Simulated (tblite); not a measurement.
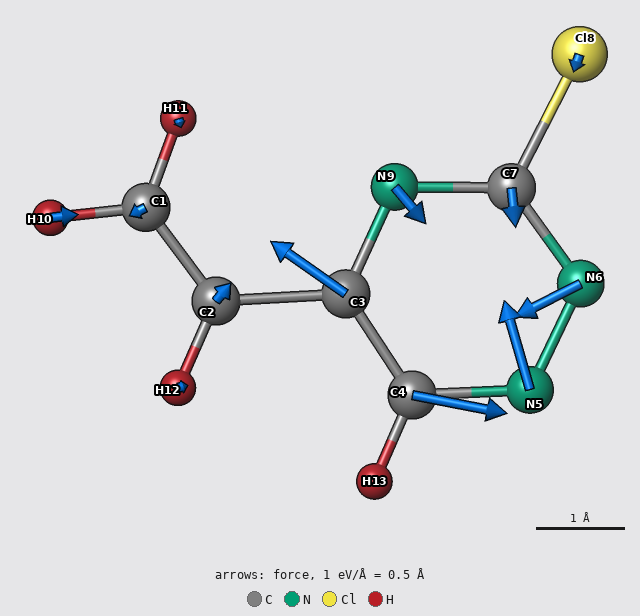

Starting geometry of C₅H₄ClN₃ with the computed forces as blue arrows. Style: ball-and-stick. Shown face on.

Method: GFN2-xTB geometry optimisation, gas phase in tblite 0.8.0. 

Is this structure relaxed? If not, where do the atoms go?

Answer. It isn't relaxed: the largest force vector, on C4, is 2.23 eV/Å. The final displacements follow the starting forces only in part (cosine between the two patterns 0.48). Over 28 geometry steps the energy falls by 4.20 kcal/mol. The atom that moves furthest after the best rigid fit is H11 (0.081 Å). Largest moves by element: H 0.081 Å, Cl 0.056 Å, N 0.051 Å, C 0.045 Å. Among the contacts that change: N5–N6 1.346 → 1.302 Å, C4–N5 1.348 → 1.315 Å, C2–C3 1.484 → 1.452 Å, C3–C4 1.380 → 1.409 Å. Among the angles between lasting bonds that change: C4–C3–N9 122.1° → 118.2°, C2–C1–H11 123.1° → 120.3°, C1–C2–H12 119.4° → 122.0°. The run took 0.19 s on 1 thread of Arm Neoverse V1, with other jobs on the host.
